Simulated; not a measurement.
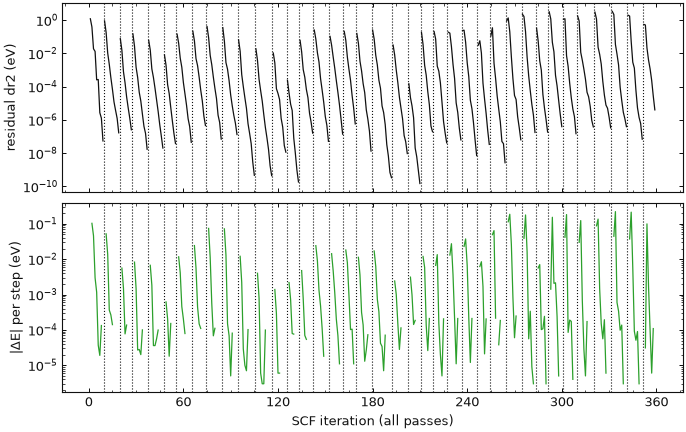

Figure. SCF iterations of a calculation: density residual dr2, step-to-step change of the Harris–Foulkes energy. The run: Cs2Ru (P1, 6 atoms in the cell), by DFT PBE, scalar-relativistic, plane waves, PAW; cutoff 420 eV, 8×4×2 k-mesh, Gaussian smearing of 0.1 eV. Each stretch between dotted lines is the SCF of one geometry step of a relaxation. Energy differences below 3 × 10⁻⁶ eV aren't drawn. The starting density is a sum of atomic densities corrected by a trained network. Passes 14 and 22 re-solve the same geometry on a plane-wave basis chosen afresh for the new cell.

It did not finish: the time limit cut it off after 359 iterations in all. There are 38 passes, of 8 to 13 iterations. In pass 38, the residual is still falling at the last step (down to 4 × 10⁻⁶). The residual starts near 1 and ends near 4 × 10⁻⁶ eV.

Time and hardware: the PBE cell relaxation behind this (6 atoms in its input) was stopped at its time limit after 11 min of wall time on one thread of Intel Xeon 6975P-C (Granite Rapids), with a peak memory of 0.64 GiB. The host was shared, and the program was a development build.
